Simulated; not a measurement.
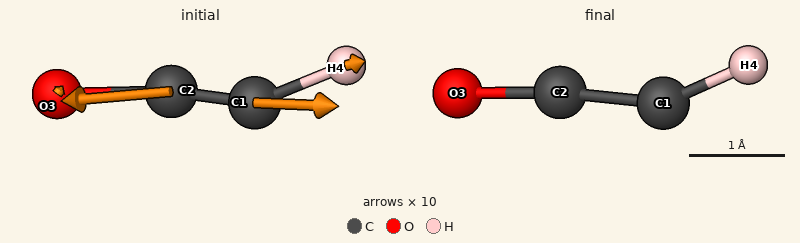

The structure of C2HO (charge −1) before (left) and after (right) a relaxation, at one scale. The orange arrows give the displacements, magnified 10 times.

Style: ball-and-stick. Shown from a free direction.

These are results of an electronic-structure code, RKS wB97X-V/cc-pVDZ, not measurements.

The input:
```yaml
crystal:
  periodic: [false, false, false]
  atoms:
    - {symbol: C, position_ang: [-0.427045, 0.272841, -0.278320]}
    - {symbol: C, position_ang: [0.328271, -0.295600, 0.116194]}
    - {symbol: O, position_ang: [1.215782, -1.201563, 0.628394]}
    - {symbol: H, position_ang: [-0.861008, 1.249981, -0.689929]}
basis:
  gaussian: {orbitals: cc-pVDZ}
total_charge: -1
hamiltonian: {xc: {name: wB97X-V}}
relax: {f_tol: 0.05, max_steps: 5, max_displacement: 0.2}
```

Launched with:
```bash
dft run in.yaml --threads 2 --pin off --events-out ev --progress --plain --max-ram 3481MiB
```

Describe what moved and what it gained.

The relaxation stopped without meeting its thresholds, so the last structure isn't shown to be converged. It used up its limit of 5 steps. After 4 geometry steps the energy has fallen by 4.146 eV. The largest force component goes from 31 to 0.16 eV/Å. C2 moves most after the best rigid fit: 0.13 Å. Largest moves by element: C 0.13 Å, H 0.02 Å, O 0.01 Å. Near-neighbour distances that change, for instance: C1–C2 1.024 → 1.254 Å, C2–O3 1.368 → 1.232 Å, C1–H4 1.146 → 1.076 Å. Among the angles between lasting bonds that change: C1–C2–O3 172.0° → 174.4°.

Cost: the run behind this (4 atoms in its input) lasted 24 s of wall time on 2 threads of AMD EPYC. The host was shared with other jobs. The program was a development build.
